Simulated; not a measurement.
A series of calculations on BN2H6F

## 1. Relaxation

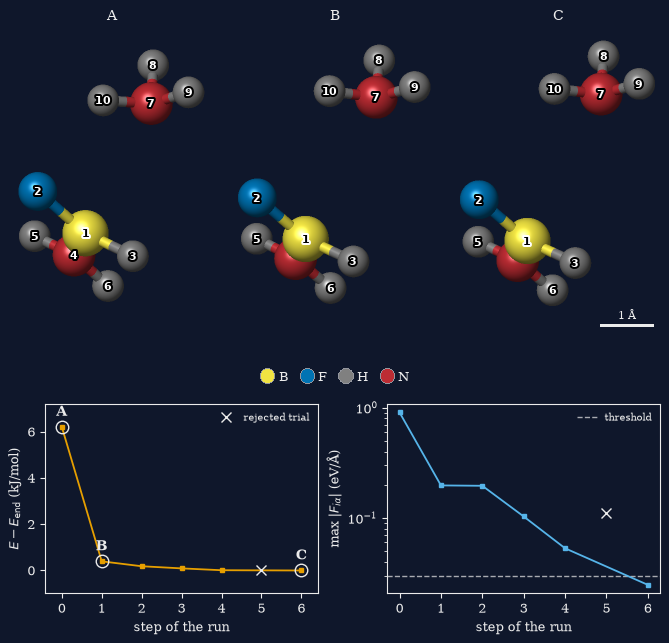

Frames of a relaxation of BN₂H₆F, marked on the history of the run. The picture is a ball-and-stick view, seen from a free direction.

The run was meant to prepare an end point of a later path (reaction) calculation, from a guessed geometry; whether the relaxed structure still is that end point isn't judged here.

Level of theory: RHF/def2-SVP.

Input file:
```yaml
crystal:
  periodic: [false, false, false]
  atoms:
    - { symbol: B, position_ang: [-0.132274, -0.260606, -0.163588] }
    - { symbol: F, position_ang: [-0.190479, -0.534984, 1.139217] }
    - { symbol: H, position_ang: [0.926084, 0.003555, -0.654372] }
    - { symbol: "N", position_ang: [-1.279656, -0.439982, -0.936094] }
    - { symbol: H, position_ang: [-2.16985, -0.65652, -0.537138] }
    - { symbol: H, position_ang: [-1.299453, -0.242969, -1.913205] }
    - { symbol: "N", position_ang: [-0.208559, 2.248731, 0.970808] }
    - { symbol: H, position_ang: [-0.972129, 2.870214, 1.174412] }
    - { symbol: H, position_ang: [0.642058, 2.776655, 1.065273] }
    - { symbol: H, position_ang: [-0.198442, 1.518504, 1.692686] }
basis:
  gaussian: { orbitals: def2-SVP }
hamiltonian:
  xc: hf
relax:
  f_tol: 0.03
  max_steps: 50
output:
  orbitals: {}
```

Run as
```bash
dft run input.yaml --threads 1 --pin off --max-ram 2048MiB --backend cpu --events-out ev --progress --plain --runs-dir out
```

Describe the path.

Answer. After 5 accepted moves (6 points after the start) the energy has fallen by 6.21 kJ/mol. Largest force component: 0.9 eV/Å at the start, 0.025 eV/Å at the end. The line search rejected the trial step at point 5 of the run, counted from 0. The atom that moves furthest after the best rigid fit is H10 (0.24 Å). Largest moves by element: H 0.24 Å, N 0.19 Å, F 0.18 Å, B 0.17 Å. Among the contacts that change: N7–H10 1.027 → 1.006 Å. From step 0 to 1: H10 moves most (0.19 Å), energy −5.82 kJ/mol. From step 1 to 6: H8 moves most (0.08 Å), energy −0.40 kJ/mol.

```tsv
step	E − E(0), kJ/mol	largest force component, eV/Å	note
0	0.00	0.9048	
1	-5.82	0.1974	
2	-6.03	0.1959	
3	-6.12	0.1032	
4	-6.20	0.0531	
5	-6.18	0.1100	rejected
6	-6.21	0.0248
```

Limits of the set-up: Hartree-Fock leaves out electron correlation.

## 2. Relaxation

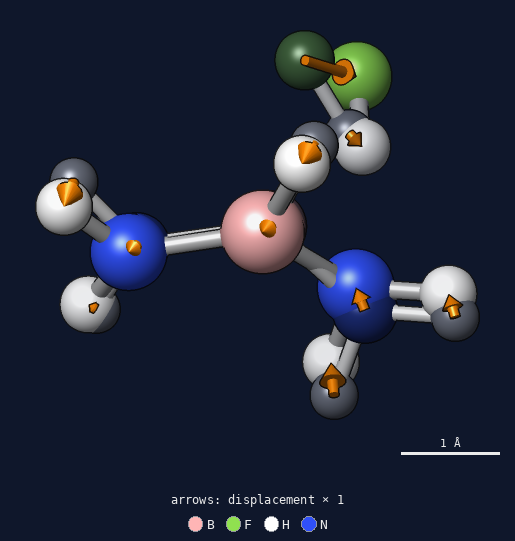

This is a relaxation of BN2H6F. The starting structure is drawn faded, the final one solid; orange arrows show the displacements, at their true length. The two geometries are superimposed by the best rigid fit.

Style: ball-and-stick. Shown at a tilt.

The run was meant to prepare an end point of a later path (reaction) calculation, from a guessed geometry; whether the relaxed structure still is that end point isn't judged here.

These are results of RHF/def2-SVP, not measurements.

Input
```yaml
crystal:
  periodic: [false, false, false]
  atoms:
    - { symbol: B, position_ang: [-0.134191, 0.578217, -0.274604] }
    - { symbol: F, position_ang: [-0.280254, -0.375763, 2.072493] }
    - { symbol: H, position_ang: [0.895178, -0.029002, -0.365397] }
    - { symbol: "N", position_ang: [-1.316537, 0.061463, -0.818977] }
    - { symbol: H, position_ang: [-1.374679, -0.884277, -1.128831] }
    - { symbol: H, position_ang: [-2.203096, 0.512843, -0.741076] }
    - { symbol: "N", position_ang: [-0.098665, 1.926039, 0.365461] }
    - { symbol: H, position_ang: [-0.848303, 2.566728, 0.193082] }
    - { symbol: H, position_ang: [0.783837, 2.393991, 0.414874] }
    - { symbol: H, position_ang: [-0.305989, 0.53236, 2.120975] }
basis:
  gaussian: { orbitals: def2-SVP }
hamiltonian:
  xc: hf
relax:
  f_tol: 0.03
  max_steps: 50
output:
  orbitals: {}
```

Run as
```bash
dft run input.yaml --threads 1 --pin off --max-ram 2048MiB --backend cpu --events-out ev --progress --plain --runs-dir out
```

Q: What did the optimiser do to the structure, and how much energy did it gain?

A: The atom that moves furthest after the best rigid fit is F2 (0.90 Å). Largest moves by element: F 0.90 Å, H 0.42 Å, N 0.26 Å, B 0.19 Å. Among the contacts that change: B1–N7 1.493 → 1.438 Å, F2–H10 0.910 → 0.915 Å. The energy falls by 30.3 kJ/mol in 8 accepted moves (10 points after the start). The largest force component goes from 1.7 to 0.03 eV/Å. The line search rejected the trial steps at points 5, 8 of the run, counted from 0.

Limits of the set-up: the start holds two separate molecules, 2.3 Å apart at their closest, whose relative position is a soft coordinate and is computed without a dispersion correction; Hartree-Fock leaves out electron correlation.

## 3. Path

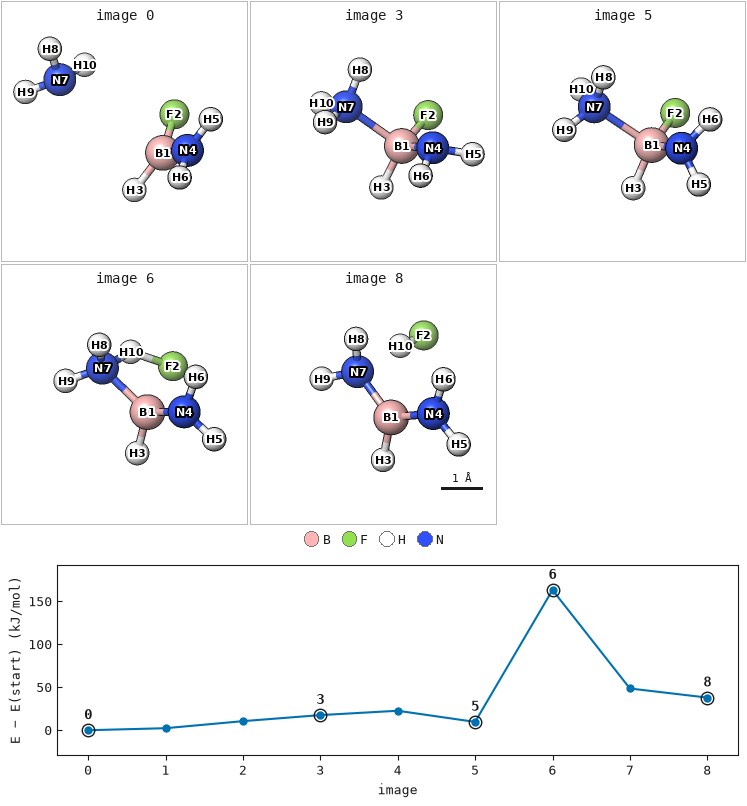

NEB run on BN₂H₆F, made up at the start of BNH3F and NH3. Images are numbered from 0 (start) to 8 (end). The picture is a ball-and-stick view, seen from a free direction.

These are results of RHF/def2-SVP, not measurements. Run with 7 movable images; climbing image; force threshold 0.03 eV/Å; iteration limit 60; starting path through a guess of the saddle point.

What happens along the path, and what is the barrier?

Answer. The highest point, image 6, lies 163.3 kJ/mol above the start and 125.3 kJ/mol above the end; the end is at +38.0 kJ/mol relative to the start. The profile has 2 maxima (images 4, 6) with a dip at image 5 (+9.7 kJ/mol), so the process runs in steps. The path has more than one stage, and so few images may leave a stage unresolved. Breaking: B1–F2 (1.34 → 1.92 at the top → 3.29 Å), N7–H10 (1.01 → 1.18 at the top → 1.91 Å). Forming: B1–N7 (3.11 → 1.55 at the top → 1.44 Å), F2–H10 (2.54 → 1.22 at the top → 0.91 Å). The band converged in 42 iterations. The largest component of the band force went from 13 to 0.018 eV/Å. The climbing image converged on the top of the path. Its vibrational analysis gives one imaginary mode (1355i cm⁻¹), as a transition state must have.

Limits of the set-up: the start holds two separate molecules, 2.5 Å apart at their closest, whose relative position is a soft coordinate and is computed without a dispersion correction; Hartree-Fock leaves out electron correlation.

Timing: 4 timed runs behind this took 14 s to 7.2 min of wall time each, on one thread of Arm Neoverse V1. The hosts were shared, and the program was a development build.
